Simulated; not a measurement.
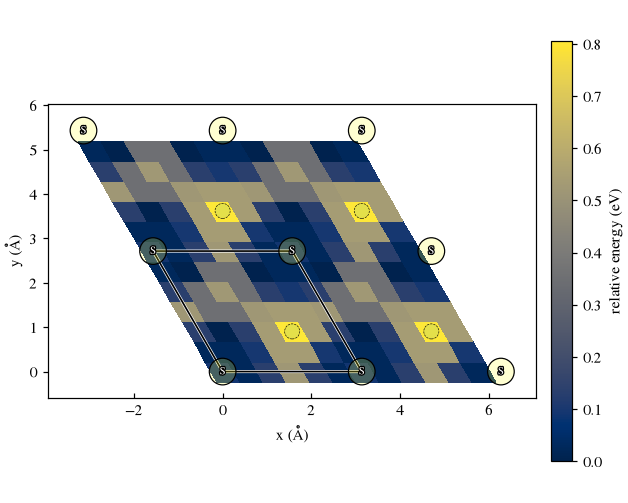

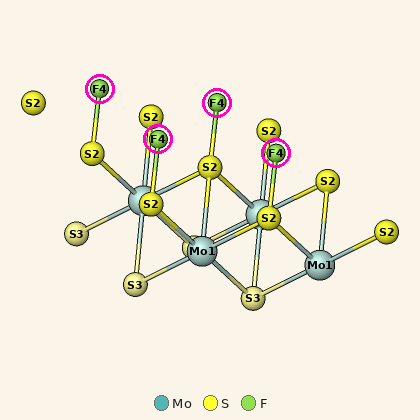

Energy landscape of F on a two-dimensional sheet of MoS₂ of the 1T type (3 atoms of substrate and one adsorbate in a 1 × 1 cell). F is moved over the surface cell; relaxed at each place: the height of the adsorbate's atoms; substrate rigid; the origin of the map has the adsorbate above S2. Places are given modulo a cell vector. The map is drawn in real space over the plane of the surface. The scan uses a 6 × 6 grid; 10 points were computed and 26 follow by symmetry. All energies are given in eV relative to the lowest grid point. The magnetic moment jumps between some neighbouring points. With one adsorbate in each 1 × 1 cell, its nearest image is 3.1 Å away, so neighbouring adsorbates interact. Computed with an electronic-structure code, DFT PBE+D3(BJ), scalar-relativistic, plane waves, PAW. Settings: cutoff 420 eV, k-mesh 9×9×1, gaussian smearing 0.1 eV, spin-polarised.

Drawn: one coloured cell a grid point, labelled circles for the atoms of the top layer and small ones for the second layer, the outline of one cell of the 2 × 2 shown. The second picture is the structure at the lowest point; rings mark the moved atoms.

**Where are the lowest and the highest points?**

The lowest grid point is at (1/6, 2/6) of the cell vectors [nearest 1 S at 1.74 Å]. The same energy is found at (1/6, 5/6) of the cell vectors [nearest 1 S at 1.74 Å]; (4/6, 5/6) of the cell vectors [nearest 1 S at 1.74 Å]. The highest grid point, a threefold hollow over a second-layer Mo atom, (4/6, 2/6) of the cell vectors, lies 0.806 eV above the lowest. At the lowest point the adsorbate has 1 S at 1.74 Å as nearest neighbours, at the highest 3 S at 2.39 Å. Its relaxed height above the top atom is 1.48 Å at the lowest and 1.57 Å at the highest point.

Each point was launched as `dft run input.yaml --threads 1 --pin off --max-ram 3072MiB --backend cpu --events-out ev --progress --plain --runs-dir out`. The whole map (10 points run) took 9.5 min on 1 thread of Intel(R) Xeon(R) 6975P-C (Granite Rapids), on a shared host.

PAW datasets: the set soft_1.
